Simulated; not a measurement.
# CH5FOSSi: an energy map over angle O1–Si2–C4 and dihedral O1–Si2–C4–S5

How does the energy of CH₅FOSSi, SMILES O[SiH](F)CS change over two coordinates at once? A grid of runs gives the map.

Method: RKS PBE-D4/def2-TZVP; program: unnamed code.

## (1) Where the work starts

SMILES `O[SiH](F)CS`, 10 atoms, charge 0, spin multiplicity 1.

Atoms are counted from 1 here; the program's logs count them from 0.

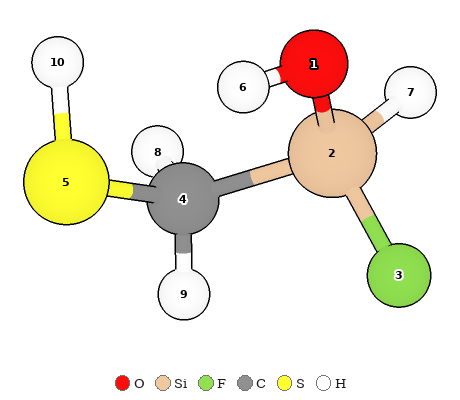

The starting geometry (oxygen red, silicon light orange, fluorine green, carbon grey, sulfur yellow, hydrogen white); atoms are numbered from 1 in the order of the file.

Coordinates:

```
O    -1.6272    0.1488    0.8825
Si   -0.8502    0.4160   -0.5635
F    -0.7510    2.0216   -0.8891
C     0.9370   -0.2167   -0.4476
S     1.5008   -0.3224    1.3102
H    -0.9920    0.2520    1.6249
H    -1.6696   -0.2097   -1.6432
H     1.0970   -1.1899   -0.9551
H     1.6216    0.5109   -0.9309
H     0.8167   -1.4617    1.6148
```

This geometry comes from a loose relaxation at PBE in a small basis, which is not shown.

## (2) The minimum at this level

Contents of input.yaml:

```yaml
crystal:
  periodic: [false, false, false]
  atoms:
    - { symbol: O, position_ang: [-1.62716, 0.148839, 0.882471] }
    - { symbol: Si, position_ang: [-0.850242, 0.416011, -0.563508] }
    - { symbol: F, position_ang: [-0.750966, 2.021625, -0.889128] }
    - { symbol: C, position_ang: [0.937039, -0.21674, -0.447629] }
    - { symbol: S, position_ang: [1.500778, -0.322434, 1.310158] }
    - { symbol: H, position_ang: [-0.99197, 0.252038, 1.62493] }
    - { symbol: H, position_ang: [-1.66956, -0.209744, -1.643207] }
    - { symbol: H, position_ang: [1.096969, -1.18985, -0.955082] }
    - { symbol: H, position_ang: [1.62156, 0.51085, -0.930856] }
    - { symbol: H, position_ang: [0.816653, -1.461695, 1.614751] }
basis:
  gaussian: { orbitals: def2-TZVP }
hamiltonian:
  xc: pbe
  dispersion: d4
output:
  forces: true
relax:
  f_tol: 0.003
  max_steps: 120
```

Launch:

```console
dft run input.yaml --threads 1 --pin off --max-ram 2560MiB --backend cpu --events-out ev --progress --plain --runs-dir out
```

The log of the run:

```text
Warning: RAYON_NUM_THREADS=1 ignored (pool sized by the plan → 1); use --threads N
The last accepted step is kept in <dir> (removed where the run ends without a failure and the disk answers)
Engine: dft, x86_64-unknown-linux-gnu
Functional definition: PBE
  parameter kappa = 0.804
  parameter beta = 0.06672455060314922
  exchange = pbe_x(kappa = kappa, mu = beta*pi^2/3)
  correlation = pbe_c(beta = beta)
1220 factors; their error is unknown
mean field evaluation 1: about -24574.1644 eV, gradient 8.4e1 eV
mean field evaluation 2: about -24533.6845 eV, gradient 1.6e2 eV
mean field evaluation 4: about -24586.4225 eV, gradient 1.6e1 eV
mean field evaluation 8: about -24586.9239 eV, gradient 2.8e-1 eV
mean field evaluation 16: about -24586.9024 eV, gradient 3.9e-3 eV
mean field -24586.90243514 eV, -903.5519988902 hartree, gradient 7.0e-5 eV, S^2 0.000000; 0 other end points of the search recorded, 0 dependent functions left out
the calculation of the forces begins
reference -24586.90247418 eV, -903.5520003252 hartree; 29, 29 occupied and 168, 168 virtual orbitals, 1220 factors
relax step   1: F+E_penalty+E_count = -24587.13687244 eV  Δ(F+E_penalty+E_count) = +0.000e0 eV  max|allowed force component| = 6.718e-1 eV/Å  Δτ_max = 0.0000 Å  (30 SCF iters, accepted)
these checks for a lower state are left out or cut short: starts, cluster_reference, orbital_swaps, neighbouring_geometries, increment
1220 factors; their error is unknown
mean field -24586.91832221 eV, -903.5525827295 hartree, gradient 2.2e-5 eV, S^2 0.000000; 0 other end points of the search recorded, 0 dependent functions left out
the calculation of the forces begins
reference -24586.91836117 eV, -903.5525841613 hartree; 29, 29 occupied and 168, 168 virtual orbitals, 1220 factors
relax step   2: F+E_penalty+E_count = -24587.15231819 eV  Δ(F+E_penalty+E_count) = -1.545e-2 eV  max|allowed force component| = 4.103e-1 eV/Å  Δτ_max = 0.0325 Å  (31 SCF iters, accepted)
these checks for a lower state are left out or cut short: starts, cluster_reference, orbital_swaps, neighbouring_geometries, increment
1220 factors; their error is unknown
mean field evaluation 32: about -24586.9240 eV, gradient 3.7e-3 eV
mean field -24586.92402000 eV, -903.5527921193 hartree, gradient 2.2e-5 eV, S^2 0.000000; 0 other end points of the search recorded, 0 dependent functions left out
the calculation of the forces begins
reference -24586.92405887 eV, -903.5527935478 hartree; 29, 29 occupied and 168, 168 virtual orbitals, 1220 factors
relax step   3: F+E_penalty+E_count = -24587.15858045 eV  Δ(F+E_penalty+E_count) = -6.262e-3 eV  max|allowed force component| = 7.829e-2 eV/Å  Δτ_max = 0.0181 Å  (32 SCF iters, accepted)
these checks for a lower state are left out or cut short: starts, cluster_reference, orbital_swaps, neighbouring_geometries, increment
1220 factors; their error is unknown
mean field -24586.92478865 eV, -903.5528203665 hartree, gradient 2.2e-5 eV, S^2 0.000000; 0 other end points of the search recorded, 0 dependent functions left out
the calculation of the forces begins
reference -24586.92482753 eV, -903.5528217956 hartree; 29, 29 occupied and 168, 168 virtual orbitals, 1220 factors
relax step   4: F+E_penalty+E_count = -24587.15923089 eV  Δ(F+E_penalty+E_count) = -6.504e-4 eV  max|allowed force component| = 6.512e-2 eV/Å  Δτ_max = 0.0125 Å  (32 SCF iters, accepted)
these checks for a lower state are left out or cut short: starts, cluster_reference, orbital_swaps, neighbouring_geometries, increment
1220 factors; their error is unknown
mean field -24586.92547676 eV, -903.5528456544 hartree, gradient 2.2e-5 eV, S^2 0.000000; 0 other end points of the search recorded, 0 dependent functions left out
the calculation of the forces begins
reference -24586.92551565 eV, -903.5528470836 hartree; 29, 29 occupied and 168, 168 virtual orbitals, 1220 factors
relax step   5: F+E_penalty+E_count = -24587.15984558 eV  Δ(F+E_penalty+E_count) = -6.147e-4 eV  max|allowed force component| = 5.169e-2 eV/Å  Δτ_max = 0.0196 Å  (31 SCF iters, accepted)
these checks for a lower state are left out or cut short: starts, cluster_reference, orbital_swaps, neighbouring_geometries, increment
1220 factors; their error is unknown
mean field -24586.92599563 eV, -903.5528647224 hartree, gradient 2.2e-5 eV, S^2 0.000000; 0 other end points of the search recorded, 0 dependent functions left out
the calculation of the forces begins
reference -24586.92603448 eV, -903.5528661499 hartree; 29, 29 occupied and 168, 168 virtual orbitals, 1220 factors
relax step   6: F+E_penalty+E_count = -24587.16039982 eV  Δ(F+E_penalty+E_count) = -5.542e-4 eV  max|allowed force component| = 1.153e-2 eV/Å  Δτ_max = 0.0226 Å  (31 SCF iters, accepted)
these checks for a lower state are left out or cut short: starts, cluster_reference, orbital_swaps, neighbouring_geometries, increment
1220 factors; their error is unknown
mean field -24586.92639741 eV, -903.5528794874 hartree, gradient 2.2e-5 eV, S^2 0.000000; 0 other end points of the search recorded, 0 dependent functions left out
the calculation of the forces begins
reference -24586.92643624 eV, -903.5528809145 hartree; 29, 29 occupied and 168, 168 virtual orbitals, 1220 factors
relax step   7: F+E_penalty+E_count = -24587.16085194 eV  Δ(F+E_penalty+E_count) = -4.521e-4 eV  max|allowed force component| = 4.730e-2 eV/Å  Δτ_max = 0.0371 Å  (30 SCF iters, accepted)
these checks for a lower state are left out or cut short: starts, cluster_reference, orbital_swaps, neighbouring_geometries, increment
1220 factors; their error is unknown
mean field evaluation 64: about -24586.9478 eV, gradient 1.8e-2 eV
mean field -24586.92670381 eV, -903.5528907477 hartree, gradient 2.2e-5 eV, S^2 0.000000; 0 other end points of the search recorded, 0 dependent functions left out
the calculation of the forces begins
reference -24586.92674267 eV, -903.5528921756 hartree; 29, 29 occupied and 168, 168 virtual orbitals, 1220 factors
relax step   8: F+E_penalty+E_count = -24587.16116559 eV  Δ(F+E_penalty+E_count) = -3.137e-4 eV  max|allowed force component| = 6.342e-2 eV/Å  Δτ_max = 0.0416 Å  (30 SCF iters, accepted)
these checks for a lower state are left out or cut short: starts, cluster_reference, orbital_swaps, neighbouring_geometries, increment
1220 factors; their error is unknown
mean field -24586.92685990 eV, -903.5528964839 hartree, gradient 2.2e-5 eV, S^2 0.000000; 0 other end points of the search recorded, 0 dependent functions left out
the calculation of the forces begins
reference -24586.92689879 eV, -903.5528979128 hartree; 29, 29 occupied and 168, 168 virtual orbitals, 1220 factors
relax step   9: F+E_penalty+E_count = -24587.16140314 eV  Δ(F+E_penalty+E_count) = -2.376e-4 eV  max|allowed force component| = 5.475e-2 eV/Å  Δτ_max = 0.0164 Å  (31 SCF iters, accepted)
these checks for a lower state are left out or cut short: starts, cluster_reference, orbital_swaps, neighbouring_geometries, increment
1220 factors; their error is unknown
mean field -24586.92695602 eV, -903.5529000160 hartree, gradient 2.2e-5 eV, S^2 0.000000; 0 other end points of the search recorded, 0 dependent functions left out
the calculation of the forces begins
reference -24586.92699490 eV, -903.5529014448 hartree; 29, 29 occupied and 168, 168 virtual orbitals, 1220 factors
relax step  10: F+E_penalty+E_count = -24587.16151976 eV  Δ(F+E_penalty+E_count) = -1.166e-4 eV  max|allowed force component| = 3.450e-2 eV/Å  Δτ_max = 0.0074 Å  (32 SCF iters, accepted)
these checks for a lower state are left out or cut short: starts, cluster_reference, orbital_swaps, neighbouring_geometries, increment
1220 factors; their error is unknown
mean field -24586.92697517 eV, -903.5529007197 hartree, gradient 2.2e-5 eV, S^2 0.000000; 0 other end points of the search recorded, 0 dependent functions left out
the calculation of the forces begins
reference -24586.92701405 eV, -903.5529021487 hartree; 29, 29 occupied and 168, 168 virtual orbitals, 1220 factors
relax step  11: F+E_penalty+E_count = -24587.16155884 eV  Δ(F+E_penalty+E_count) = -3.909e-5 eV  max|allowed force component| = 2.085e-2 eV/Å  Δτ_max = 0.0061 Å  (33 SCF iters, accepted)
these checks for a lower state are left out or cut short: starts, cluster_reference, orbital_swaps, neighbouring_geometries, increment
1220 factors; their error is unknown
mean field evaluation 96: about -24586.9270 eV, gradient 2.2e-5 eV
mean field -24586.92698703 eV, -903.5529011555 hartree, gradient 2.2e-5 eV, S^2 0.000000; 0 other end points of the search recorded, 0 dependent functions left out
the calculation of the forces begins
reference -24586.92702592 eV, -903.5529025847 hartree; 29, 29 occupied and 168, 168 virtual orbitals, 1220 factors
relax step  12: F+E_penalty+E_count = -24587.16157931 eV  Δ(F+E_penalty+E_count) = -2.047e-5 eV  max|allowed force component| = 1.056e-2 eV/Å  Δτ_max = 0.0058 Å  (32 SCF iters, accepted)
these checks for a lower state are left out or cut short: starts, cluster_reference, orbital_swaps, neighbouring_geometries, increment
1220 factors; their error is unknown
mean field -24586.92700110 eV, -903.5529016726 hartree, gradient 8.0e-6 eV, S^2 0.000000; 0 other end points of the search recorded, 0 dependent functions left out
the calculation of the forces begins
reference -24586.92703999 eV, -903.5529031019 hartree; 29, 29 occupied and 168, 168 virtual orbitals, 1220 factors
relax step  13: F+E_penalty+E_count = -24587.16158613 eV  Δ(F+E_penalty+E_count) = -6.825e-6 eV  max|allowed force component| = 5.402e-3 eV/Å  Δτ_max = 0.0018 Å  (24 SCF iters, accepted)
these checks for a lower state are left out or cut short: starts, cluster_reference, orbital_swaps, neighbouring_geometries, increment
1220 factors; their error is unknown
mean field -24586.92700066 eV, -903.5529016567 hartree, gradient 9.7e-6 eV, S^2 0.000000; 0 other end points of the search recorded, 0 dependent functions left out
the calculation of the forces begins
reference -24586.92703956 eV, -903.5529030860 hartree; 29, 29 occupied and 168, 168 virtual orbitals, 1220 factors
relax step  14: F+E_penalty+E_count = -24587.16158716 eV  Δ(F+E_penalty+E_count) = -1.026e-6 eV  max|allowed force component| = 3.420e-3 eV/Å  Δτ_max = 0.0005 Å  (22 SCF iters, accepted)
these checks for a lower state are left out or cut short: starts, cluster_reference, orbital_swaps, neighbouring_geometries, increment
1220 factors; their error is unknown
mean field -24586.92699998 eV, -903.5529016314 hartree, gradient 8.1e-5 eV, S^2 0.000000; 0 other end points of the search recorded, 0 dependent functions left out
the calculation of the forces begins
reference -24586.92703887 eV, -903.5529030607 hartree; 29, 29 occupied and 168, 168 virtual orbitals, 1220 factors
relax step  15: F+E_penalty+E_count = -24587.16158763 eV  Δ(F+E_penalty+E_count) = -4.719e-7 eV  max|allowed force component| = 4.789e-4 eV/Å  Δτ_max = 0.0007 Å  (20 SCF iters, accepted)
1220 factors; their error is unknown
mean field evaluation 128: about -24586.9270 eV, gradient 1.2e-2 eV
mean field -24586.92699998 eV, -903.5529016314 hartree, gradient 8.1e-5 eV, S^2 0.000000; 1 other end points of the search recorded, 0 dependent functions left out
the calculation of the forces begins
reference -24586.92703887 eV, -903.5529030607 hartree; 29, 29 occupied and 168, 168 virtual orbitals, 1220 factors
Total energy: -24587.16162652 eV, -903.5615239981 hartree
Atom 0 at    -1.666315     0.058344     0.818611 Å, force     0.000479    -0.000120     0.000225 eV/Å
Atom 1 at    -0.827858     0.423364    -0.550311 Å, force     0.000237    -0.000011    -0.000402 eV/Å
Atom 2 at    -0.692107     2.024248    -0.737667 Å, force     0.000024    -0.000184     0.000023 eV/Å
Atom 3 at     0.932227    -0.246394    -0.470665 Å, force    -0.000111    -0.000411     0.000012 eV/Å
Atom 4 at     1.570582    -0.233239     1.255277 Å, force    -0.000409    -0.000073    -0.000054 eV/Å
Atom 5 at    -1.144859     0.193119     1.631749 Å, force    -0.000267     0.000089     0.000047 eV/Å
Atom 6 at    -1.632846    -0.095987    -1.686645 Å, force     0.000174     0.000123     0.000181 eV/Å
Atom 7 at     1.036395    -1.254077    -0.895361 Å, force    -0.000160     0.000228    -0.000036 eV/Å
Atom 8 at     1.609537     0.411412    -1.035032 Å, force    -0.000129     0.000095     0.000168 eV/Å
Atom 9 at     0.898347    -1.331890     1.672945 Å, force     0.000163     0.000265    -0.000163 eV/Å
Dipole moment:     0.209121    -0.362632    -0.024407 e Å
```

It took 67 s on 1 thread of Intel Xeon 6975P-C (Granite Rapids), shared host; peak memory 0.26 GiB.

Along the way:

| step | energy from step 1 (eV) | largest force component (eV/Å) |
| --- | --- | --- |
| 1 | 0.0000 | 0.6718 |
| 2 | -0.0154 | 0.4103 |
| 3 | -0.0217 | 0.0783 |
| 4 | -0.0224 | 0.0651 |
| 5 | -0.0230 | 0.0517 |
| 6 | -0.0235 | 0.0115 |
| 7 | -0.0240 | 0.0473 |
| 8 | -0.0243 | 0.0634 |
| 9 | -0.0245 | 0.0548 |
| 10 | -0.0246 | 0.0345 |
| 11 | -0.0247 | 0.0209 |
| 12 | -0.0247 | 0.0106 |
| 13 | -0.0247 | 0.0054 |
| 14 | -0.0247 | 0.0034 |
| 15 | -0.0247 | 0.0005 |

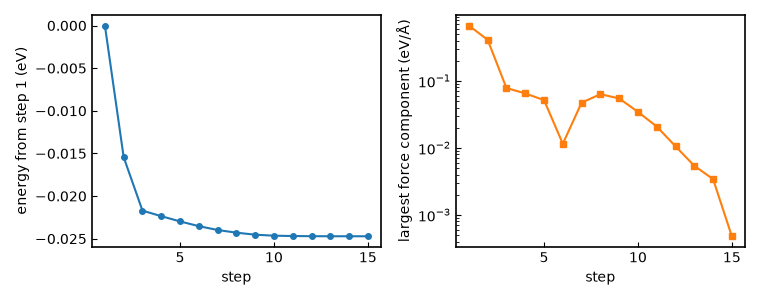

Energy and largest force along the relaxation.

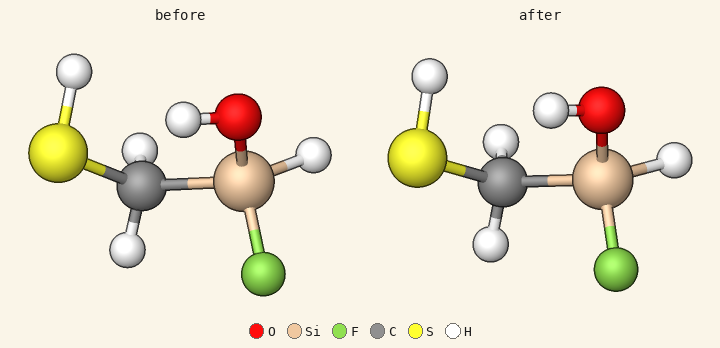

Before and after, at one scale.

Distances of close pairs at the start and the end, largest changes first:

| bond | before (Å) | after (Å) | change (Å) |
| --- | --- | --- | --- |
| Si2–F3 | 1.641 | 1.618 | -0.024 |
| O1–Si2 | 1.663 | 1.646 | -0.017 |
| Si2–C4 | 1.900 | 1.885 | -0.015 |
| C4–H8 | 1.109 | 1.098 | -0.011 |
| C4–H9 | 1.110 | 1.100 | -0.010 |
| S5–H10 | 1.363 | 1.354 | -0.009 |
| C4–S5 | 1.849 | 1.840 | -0.009 |
| O1–H6 | 0.983 | 0.975 | -0.007 |

## (3) The grid

- angle O1–Si2–C4: 15 values from 66.2 to 156.2 °
- dihedral O1–Si2–C4–S5: 15 values from −180 to 156 °, periodic

Nothing else is relaxed (all other coordinates rigid). Energies count from the relaxed molecule at the same level. Points are written as (first, second).

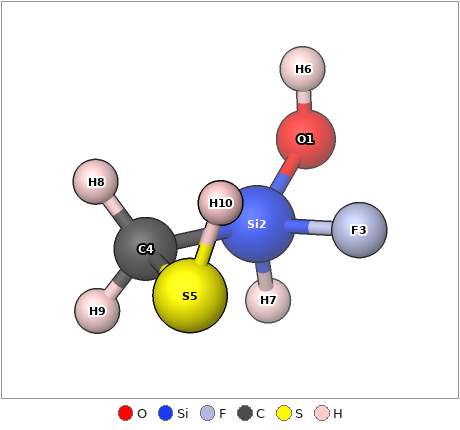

The geometry at (143.3°, −132°).

Below, 3 of the grid's runs; all are launched alike.

## (4) Grid point (143.3°, −132°)

Contents of input.yaml:

```yaml
crystal:
  periodic: [false, false, false]
  atoms:
    - { symbol: O, position_ang: [-2.241475, 0.52278, 0.287543] }
    - { symbol: Si, position_ang: [-0.827858, 0.423364, -0.550311] }
    - { symbol: F, position_ang: [-0.692107, 2.024248, -0.737667] }
    - { symbol: C, position_ang: [0.932227, -0.246394, -0.470665] }
    - { symbol: S, position_ang: [2.155301, 1.040546, -0.954831] }
    - { symbol: H, position_ang: [-2.110955, 0.734531, 1.230623] }
    - { symbol: H, position_ang: [-1.632846, -0.095987, -1.686645] }
    - { symbol: H, position_ang: [1.199258, -0.658742, 0.511835] }
    - { symbol: H, position_ang: [1.058584, -1.056541, -1.203922] }
    - { symbol: H, position_ang: [2.126799, 1.722949, 0.214311] }
basis:
  gaussian: { orbitals: def2-TZVP }
hamiltonian:
  xc: pbe
  dispersion: d4
output:
  forces: true
```

Launch:

```console
dft run input.yaml --threads 1 --pin off --max-ram 2560MiB --backend cpu --events-out ev --progress --plain --runs-dir out
```

The log of the run:

```text
Warning: RAYON_NUM_THREADS=1 ignored (pool sized by the plan → 1); use --threads N
[... 6 set-up lines as earlier in the session ...]
1220 factors; their error is unknown
mean field evaluation 1: about -24572.4675 eV, gradient 8.6e1 eV
mean field evaluation 2: about -24523.7230 eV, gradient 1.7e2 eV
mean field evaluation 4: about -24585.3207 eV, gradient 1.6e1 eV
mean field evaluation 8: about -24585.8816 eV, gradient 1.6e-1 eV
mean field evaluation 16: about -24585.8567 eV, gradient 4.2e-3 eV
mean field -24585.85667373 eV, -903.5135678673 hartree, gradient 5.3e-5 eV, S^2 0.000000; 0 other end points of the search recorded, 0 dependent functions left out
the calculation of the forces begins
reference -24585.85671309 eV, -903.5135693139 hartree; 29, 29 occupied and 168, 168 virtual orbitals, 1220 factors
Total energy: -24586.07916365 eV, -903.5217442211 hartree
Atom 0 at    -2.241475     0.522780     0.287543 Å, force     0.204236    -1.133680     2.271452 eV/Å
Atom 1 at    -0.827858     0.423364    -0.550311 Å, force    -1.588767     1.158583    -2.271227 eV/Å
Atom 2 at    -0.692107     2.024248    -0.737667 Å, force     0.929492     0.461283    -0.201975 eV/Å
Atom 3 at     0.932227    -0.246394    -0.470665 Å, force     0.165969    -0.004396     0.791952 eV/Å
Atom 4 at     2.155301     1.040546    -0.954831 Å, force     0.107499    -0.231222     0.068383 eV/Å
Atom 5 at    -2.110955     0.734531     1.230623 Å, force    -0.452892     0.164131     0.091829 eV/Å
Atom 6 at    -1.632846    -0.095987    -1.686645 Å, force     0.749318    -0.369739    -0.671037 eV/Å
Atom 7 at     1.199258    -0.658742     0.511835 Å, force     0.138834    -0.109716    -0.024817 eV/Å
Atom 8 at     1.058584    -1.056541    -1.203922 Å, force    -0.196066     0.023601     0.028218 eV/Å
Atom 9 at     2.126799     1.722949     0.214311 Å, force    -0.057622     0.041156    -0.082778 eV/Å
Dipole moment:     0.285708    -0.373075     0.576667 e Å
```

Wall time 3.6 s (1 thread of Intel Xeon 6975P-C (Granite Rapids), shared host); peak memory 0.25 GiB.

That is 25 kcal/mol from the zero.

## (5) The run at (111.2°, −36°)

Contents of input.yaml:

```yaml
crystal:
  periodic: [false, false, false]
  atoms:
    - { symbol: O, position_ang: [-1.666262, 0.058313, 0.818635] }
    - { symbol: Si, position_ang: [-0.827858, 0.423364, -0.550311] }
    - { symbol: F, position_ang: [-0.692107, 2.024248, -0.737667] }
    - { symbol: C, position_ang: [0.932227, -0.246394, -0.470665] }
    - { symbol: S, position_ang: [1.606592, -0.140623, 1.238308] }
    - { symbol: H, position_ang: [-1.14478, 0.193086, 1.631757] }
    - { symbol: H, position_ang: [-1.632846, -0.095987, -1.686645] }
    - { symbol: H, position_ang: [1.025559, -1.27615, -0.841521] }
    - { symbol: H, position_ang: [1.59883, 0.377424, -1.084229] }
    - { symbol: H, position_ang: [0.941152, -1.212676, 1.729501] }
basis:
  gaussian: { orbitals: def2-TZVP }
hamiltonian:
  xc: pbe
  dispersion: d4
output:
  forces: true
```

Launch:

```console
dft run input.yaml --threads 1 --pin off --max-ram 2560MiB --backend cpu --events-out ev --progress --plain --runs-dir out
```

The log of the run:

```text
Warning: RAYON_NUM_THREADS=1 ignored (pool sized by the plan → 1); use --threads N
[... 6 set-up lines as earlier in the session ...]
1220 factors; their error is unknown
mean field evaluation 1: about -24574.0305 eV, gradient 8.4e1 eV
mean field evaluation 2: about -24535.3617 eV, gradient 1.6e2 eV
mean field evaluation 4: about -24586.4906 eV, gradient 1.5e1 eV
mean field evaluation 8: about -24586.9474 eV, gradient 2.5e-1 eV
mean field evaluation 16: about -24586.9260 eV, gradient 3.9e-3 eV
mean field -24586.92603088 eV, -903.5528660178 hartree, gradient 5.6e-5 eV, S^2 0.000000; 0 other end points of the search recorded, 0 dependent functions left out
the calculation of the forces begins
reference -24586.92606989 eV, -903.5528674515 hartree; 29, 29 occupied and 168, 168 virtual orbitals, 1220 factors
Total energy: -24587.16070872 eV, -903.5614902692 hartree
Atom 0 at    -1.666262     0.058313     0.818635 Å, force     0.018598    -0.013367     0.026230 eV/Å
Atom 1 at    -0.827858     0.423364    -0.550311 Å, force     0.028615     0.008686    -0.002634 eV/Å
Atom 2 at    -0.692107     2.024248    -0.737667 Å, force    -0.000518    -0.010510    -0.001382 eV/Å
Atom 3 at     0.932227    -0.246394    -0.470665 Å, force    -0.011612     0.005283    -0.011631 eV/Å
Atom 4 at     1.606592    -0.140623     1.238308 Å, force    -0.021194     0.001688     0.001797 eV/Å
Atom 5 at    -1.144780     0.193086     1.631757 Å, force    -0.020081     0.016574    -0.007682 eV/Å
Atom 6 at    -1.632846    -0.095987    -1.686645 Å, force     0.000192    -0.002110     0.000197 eV/Å
Atom 7 at     1.025559    -1.276150    -0.841521 Å, force    -0.001714    -0.000051    -0.003199 eV/Å
Atom 8 at     1.598830     0.377424    -1.084229 Å, force     0.001880     0.002029     0.000624 eV/Å
Atom 9 at     0.941152    -1.212676     1.729501 Å, force     0.005834    -0.008223    -0.002319 eV/Å
Dipole moment:     0.204858    -0.369754    -0.014654 e Å
```

Run time: 4.3 s. Hardware: 1 thread of Intel Xeon 6975P-C (Granite Rapids), shared host; peak memory 0.25 GiB.

Energy on the map's scale: 0.02 kcal/mol.

(Continued in part 2 of 2.)
